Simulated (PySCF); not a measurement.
Spin–spin coupling calculation of H6O2F2

H6O2F2, computed with B3LYP/pcJ-1 indirect spin-spin coupling, non-relativistic, gas phase (PySCF 2.14.0).

The geometry comes from this level: PBE0-D3(BJ)/def2-SVPD. Figures and captions count atoms from 1; the log counts them from 0 in places.

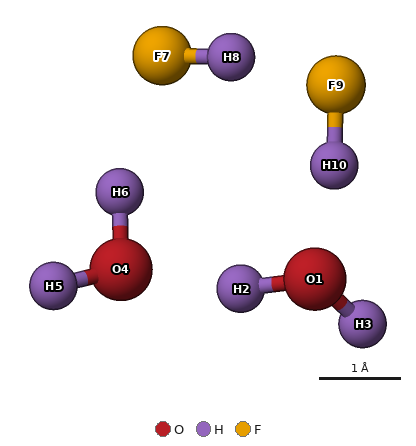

The input geometry (ball-and-stick view, seen at a tilt; atoms are numbered from 1 in the order of the input). Bond lengths as drawn: F–H 0.96 to 1.00 Å and H–O 0.96 to 0.99 Å.

Input file
```
{"job": {"kind": "j", "xc": "B3LYP", "basis": "pcJ-1"}, "charge": 0, "multiplicity": 1, "parts": [{"atoms": "0-2", "charge": 0, "multiplicity": 1}, {"atoms": "3-5", "charge": 0, "multiplicity": 1}, {"atoms": "6-7", "charge": 0, "multiplicity": 1}, {"atoms": "8-9", "charge": 0, "multiplicity": 1}]}
O     -0.414555    -0.177443    -0.739502
H     -0.700986    -0.931267    -0.159226
H     -0.132483     0.536901    -0.161495
O     -0.825855    -2.391622     0.620593
H     -1.626715    -2.921045     0.625671
H     -0.129572    -2.941572     0.213656
F      1.197951    -3.413231    -0.856794
H      1.322696    -2.631869    -1.396395
F      1.290939    -1.263506    -2.069871
H      0.607904    -0.738754    -1.563695
```

The first line tells a small driver script what to run in PySCF; the rest is the geometry in Å.

Machine: 1 CPU thread, shared host.

Launched with:
```bash
OMP_NUM_THREADS=1 python <driver script> task.json out
```

Log
```
coarse grid: 8064 points
cycle   1  E = -353.5812030848  dE = -1.859e-03  |g| = 1.102e+00  |ddm| = 1.743e+00
cycle   2  E = -353.4386478420  dE =  1.426e-01  |g| = 1.483e+00  |ddm| = 1.171e+00
cycle   3  E = -353.7682336446  dE = -3.296e-01  |g| = 5.827e-02  |ddm| = 6.928e-01
cycle   4  E = -353.7684916826  dE = -2.580e-04  |g| = 4.381e-02  |ddm| = 4.372e-02
cycle   5  E = -353.7687546847  dE = -2.630e-04  |g| = 4.863e-03  |ddm| = 1.976e-02
cycle   6  E = -353.7687576485  dE = -2.964e-06  |g| = 4.453e-04  |ddm| = 2.181e-03
final grid: 77856 points
cycle   7  E = -353.8127881553  dE = -1.913e-04  |g| = 3.581e-03  |ddm| = 1.339e-02
cycle   8  E = -353.8127874239  dE =  7.314e-07  |g| = 3.707e-03  |ddm| = 3.062e-03
cycle   9  E = -353.8127894057  dE = -1.982e-06  |g| = 9.530e-04  |ddm| = 2.015e-03
cycle  10  E = -353.8127895336  dE = -1.279e-07  |g| = 1.763e-04  |ddm| = 4.294e-04
cycle  11  E = -353.8127895375  dE = -3.860e-09  |g| = 6.977e-05  |ddm| = 1.067e-04
cycle  12  E = -353.8127895382  dE = -7.028e-10  |g| = 9.591e-06  |ddm| = 3.395e-05
converged SCF energy = -353.8127895382

Indirect spin-spin couplings (Hz)
  i      j    bonds     total        FC       PSO       DSO        SD
  0 O    1 H    1    -82.814   -76.277    -6.449    -0.296     0.208
  0 O    2 H    1    -85.769   -72.775   -12.561    -0.205    -0.229
  0 O    3 O   99      7.047     7.409    -0.566     0.006     0.198
  0 O    4 H   99     -0.215    -0.235    -0.116     0.209    -0.074
  0 O    5 H   99      0.639     0.622    -0.014     0.038    -0.008
  0 O    6 F   99      0.664     0.338     0.303     0.029    -0.007
  0 O    8 F   99    -51.536   -58.587    10.401    -0.018    -3.332
  0 O    9 H   99      1.372     1.494     0.991    -0.784    -0.329
  1 H    2 H    2     -7.664    -8.189     6.438    -5.913         -
  1 H    3 O   99      8.700     8.603     1.071    -0.642    -0.332
  1 H    4 H   99     -0.468    -0.418     1.207    -1.257         -
  1 H    5 H   99      0.188     0.144    -0.815     0.859         -
  1 H    6 F   99      0.188    -0.157     0.020     0.591    -0.267
  1 H    8 F   99     -5.571    -5.884     0.812    -0.507     0.009
  1 H    9 H   99     -0.821    -0.912    -0.710     0.800         -
  2 H    3 O   99      0.730     0.609     0.019     0.116    -0.014
  2 H    5 H   99     -0.199    -0.012     1.346    -1.533         -
  2 H    8 F   99     -1.021    -1.213     0.885    -1.500     0.807
  2 H    9 H   99     -0.395    -0.371     1.175    -1.199         -
  3 O    4 H    1    -84.543   -71.335   -12.755    -0.180    -0.274
  3 O    5 H    1    -84.953   -76.337    -8.425    -0.260     0.069
  3 O    6 F   99     -3.919    -7.090     4.911    -0.017    -1.724
  3 O    7 H   99      0.356     0.327     0.006     0.012     0.011
  3 O    8 F   99      0.723     0.427     0.278     0.021    -0.004
  3 O    9 H   99      0.162     0.133     0.128    -0.124     0.024
  4 H    5 H    2     -7.977    -8.832     7.091    -6.237         -
  4 H    6 F   99     -0.972    -0.543     0.347    -1.015     0.239
  4 H    7 H   99     -0.222    -0.008     1.412    -1.626         -
  4 H    8 F   99     -0.213    -0.145     1.167    -1.134    -0.101
  5 H    6 F   99    -37.892   -40.398    -4.680     3.858     3.328
  5 H    8 F   99      0.177    -0.057    -0.034     0.584    -0.316
  6 F    7 H    1    380.691   265.515   123.501     2.230   -10.557
  6 F    8 F   99    -40.725    15.025   -86.257    -0.031    30.538
  6 F    9 H   99     -2.097    -2.514     1.015    -0.430    -0.168
  7 H    8 F   99    -63.406   -67.302    -4.256     5.220     2.931
  8 F    9 H    1    281.002   205.963    83.771     2.677   -11.409

== part 1 alone, relaxed ==
coarse grid: 2328 points
cycle   1  E = -76.3259545352  dE =  1.319e-02  |g| = 7.132e-01  |ddm| = 9.769e-01
cycle   2  E = -76.2352162907  dE =  9.074e-02  |g| = 1.028e+00  |ddm| = 8.167e-01
cycle   3  E = -76.4126970602  dE = -1.775e-01  |g| = 2.629e-02  |ddm| = 4.964e-01
cycle   4  E = -76.4128042830  dE = -1.072e-04  |g| = 4.480e-03  |ddm| = 1.216e-02
cycle   5  E = -76.4128068792  dE = -2.596e-06  |g| = 3.966e-04  |ddm| = 1.733e-03
final grid: 21952 points
cycle   6  E = -76.4283544113  dE = -4.343e-05  |g| = 1.627e-03  |ddm| = 4.683e-03
cycle   7  E = -76.4283543519  dE =  5.947e-08  |g| = 1.304e-03  |ddm| = 1.054e-03
cycle   8  E = -76.4283545780  dE = -2.262e-07  |g| = 5.602e-04  |ddm| = 7.978e-04
cycle   9  E = -76.4283546246  dE = -4.660e-08  |g| = 6.259e-06  |ddm| = 2.346e-04
cycle  10  E = -76.4283546246  dE = -7.148e-12  |g| = 1.345e-06  |ddm| = 4.385e-06
converged SCF energy = -76.4283546246

Indirect spin-spin couplings (Hz)
  i      j    bonds     total        FC       PSO       DSO        SD
  0 O    1 H    1    -70.331   -56.726   -13.254    -0.065    -0.286
  0 O    2 H    1    -70.312   -56.706   -13.254    -0.065    -0.286
  1 H    2 H    2     -7.365    -9.741     8.752    -7.197     0.820

== part 2 alone, relaxed ==
coarse grid: 2328 points
cycle   1  E = -76.3259545352  dE =  1.319e-02  |g| = 7.132e-01  |ddm| = 9.769e-01
cycle   2  E = -76.2352162907  dE =  9.074e-02  |g| = 1.028e+00  |ddm| = 8.167e-01
cycle   3  E = -76.4126970602  dE = -1.775e-01  |g| = 2.629e-02  |ddm| = 4.964e-01
cycle   4  E = -76.4128042830  dE = -1.072e-04  |g| = 4.480e-03  |ddm| = 1.216e-02
cycle   5  E = -76.4128068792  dE = -2.596e-06  |g| = 3.966e-04  |ddm| = 1.733e-03
final grid: 21952 points
cycle   6  E = -76.4283544113  dE = -4.343e-05  |g| = 1.627e-03  |ddm| = 4.683e-03
cycle   7  E = -76.4283543519  dE =  5.947e-08  |g| = 1.304e-03  |ddm| = 1.054e-03
cycle   8  E = -76.4283545780  dE = -2.262e-07  |g| = 5.602e-04  |ddm| = 7.978e-04
cycle   9  E = -76.4283546246  dE = -4.660e-08  |g| = 6.259e-06  |ddm| = 2.346e-04
cycle  10  E = -76.4283546246  dE = -7.148e-12  |g| = 1.345e-06  |ddm| = 4.385e-06
converged SCF energy = -76.4283546246

Indirect spin-spin couplings (Hz)
  i      j    bonds     total        FC       PSO       DSO        SD
  0 O    1 H    1    -70.313   -56.707   -13.254    -0.065    -0.286
  0 O    2 H    1    -70.329   -56.724   -13.254    -0.065    -0.286
  1 H    2 H    2     -7.365    -9.741     8.752    -7.197     0.820

== part 3 alone, relaxed ==
coarse grid: 1712 points
cycle   1  E = -100.3927980808  dE = -3.062e-02  |g| = 5.286e-01  |ddm| = 6.932e-01
cycle   2  E = -100.3653514323  dE =  2.745e-02  |g| = 7.299e-01  |ddm| = 5.187e-01
cycle   3  E = -100.4350903591  dE = -6.974e-02  |g| = 2.142e-02  |ddm| = 2.796e-01
cycle   4  E = -100.4351547380  dE = -6.438e-05  |g| = 4.179e-03  |ddm| = 1.049e-02
cycle   5  E = -100.4351567242  dE = -1.986e-06  |g| = 7.821e-05  |ddm| = 1.448e-03
final grid: 16976 points
cycle   6  E = -100.4417514672  dE = -4.270e-05  |g| = 2.734e-03  |ddm| = 5.286e-03
cycle   7  E = -100.4417509318  dE =  5.353e-07  |g| = 3.374e-03  |ddm| = 2.263e-03
cycle   8  E = -100.4417523551  dE = -1.423e-06  |g| = 1.400e-04  |ddm| = 1.268e-03
cycle   9  E = -100.4417523571  dE = -2.031e-09  |g| = 1.012e-05  |ddm| = 4.812e-05
cycle  10  E = -100.4417523571  dE = -1.504e-11  |g| = 1.219e-06  |ddm| = 5.442e-06
converged SCF energy = -100.4417523571

Indirect spin-spin couplings (Hz)
  i      j    bonds     total        FC       PSO       DSO        SD
  0 F    1 H    1    365.080   153.475   218.341     0.320    -7.057
```

Results in brief

| quantity | value |
| --- | --- |
| outcome | converged |
| total energy | −353.812790 hartree |
| HOMO | −9.35 eV |
| LUMO | 0.31 eV |
| dipole moment | 3.12 D |
| wall time | 16 s |
| peak memory | 0.75 GiB |

Hardware used: one thread of Arm Neoverse V2. The machine was shared with other jobs.
